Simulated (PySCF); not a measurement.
**M06-2X/STO-3G run of SiO2 (silicon dioxide molecule)**

Aim: the vertical ionisation energy of SiO2 (silicon dioxide molecule) at M06-2X/STO-3G, from 2 runs. The job is set up through a Python script.

Program for the calculation: PySCF 2.14.0.

7 further runs of the same task are left out: 7 set aside as unsound or not needed.

## Step 1: Starting point

SiO2: 3 atoms, total charge 0, spin state singlet. SMILES: `O=[Si]=O`. Geometry: relaxed at PBE0-D4/def2-TZVP.

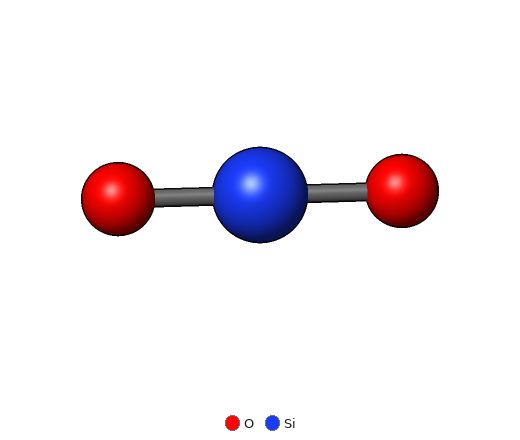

The structure, seen from a chosen angle (oxygen red, silicon blue).

## Step 2: The energy at M06-2X/STO-3G

start.xyz reads:

```xyz
3

O      0.697730     1.229600     0.518760
Si    -0.000010     0.000000     0.000000
O     -0.697730    -1.229610    -0.518760
```

run.py reads:

```python
# O=[Si]=O
from pyscf import gto, dft

mol = gto.Mole()
mol.atom = 'start.xyz'
mol.charge = 0
mol.max_memory = 1860
mol.verbose = 3
mol.basis = 'sto-3g'
mol.build()

mf = dft.RKS(mol)
mf.xc = 'm06-2x'
mf.conv_tol = 1e-10
mf.grids.level = 5
mf.kernel()
if not mf.converged:
    mf = mf.newton().run(mf.mo_coeff, mf.mo_occ)

e_tot = mf.e_tot
print(f'total energy: {e_tot:.8f} hartree')
```

Run with:

```
$ OMP_NUM_THREADS=1 python run.py
```

Log:

```text
converged SCF energy = -434.383541935268
total energy: -434.38354194 hartree
```

Wall time 3.3 s (1 thread of Arm Neoverse V1, shared host); peak memory 0.2 GiB.

## Step 3: The doublet cation at the same level

run.py reads:

```python
from pyscf import gto, dft

mol = gto.M(
    atom='''
O      1.318519     2.323607     0.980314
Si    -0.000019     0.000000     0.000000
O     -1.318519    -2.323626    -0.980314
''',
    unit='bohr',
    spin=1,
    verbose=3,
    max_memory=1860,
    basis='sto-3g',
    charge=1,
)

mf = dft.UKS(mol)
mf.xc = 'm06-2x'
mf.grids.level = 5
mf.conv_tol = 1e-10
mf.kernel()
if not mf.converged:
    mf = mf.newton().run(mf.mo_coeff, mf.mo_occ)

energy = mf.e_tot
print(f'total energy: {energy:.8f} hartree')
```

Run with:

```
$ OMP_NUM_THREADS=1 python run.py
```

Log:

```text
converged SCF energy = -434.10369715028  <S^2> = 0.8566047  2S+1 = 2.1039056
total energy: -434.10369715 hartree
```

It took 18 s on 1 thread of Arm Neoverse V1, shared host; peak memory 0.21 GiB.

## Step 4: Results

At M06-2X/STO-3G:

| quantity | value |
| --- | --- |
| singlet SiO2: total energy | -434.38354 Eh |
| singlet SiO2: dipole moment | 0.00 D |
| singlet SiO2: HOMO energy | -5.53 eV |
| singlet SiO2: LUMO energy | 4.10 eV |
| singlet SiO2: HOMO–LUMO gap | 9.63 eV |
| doublet cation: total energy | -434.10370 Eh |
| doublet cation: HOMO energy (highest over α and β) | -16.03 eV |
| doublet cation: LUMO energy (lowest over α and β) | -9.90 eV |
| doublet cation: ⟨S²⟩ | 0.857 |
| vertical ionisation energy (to the doublet cation) | 7.615 eV |

In words: Removing an electron at fixed nuclei costs 7.61 eV (735 kJ/mol). −ε(HOMO) before ionisation, 5.53 eV, is 2.08 eV below this ionisation energy. In a minimal basis such a difference can be off by several eV, whatever the method. Mulliken charges (singlet SiO2) run from -0.39 on O1 to +0.78 on Si2; they depend strongly on the basis. ⟨S²⟩ (doublet cation) is 0.86 where a pure doublet has 0.75: the reference is spin-contaminated.
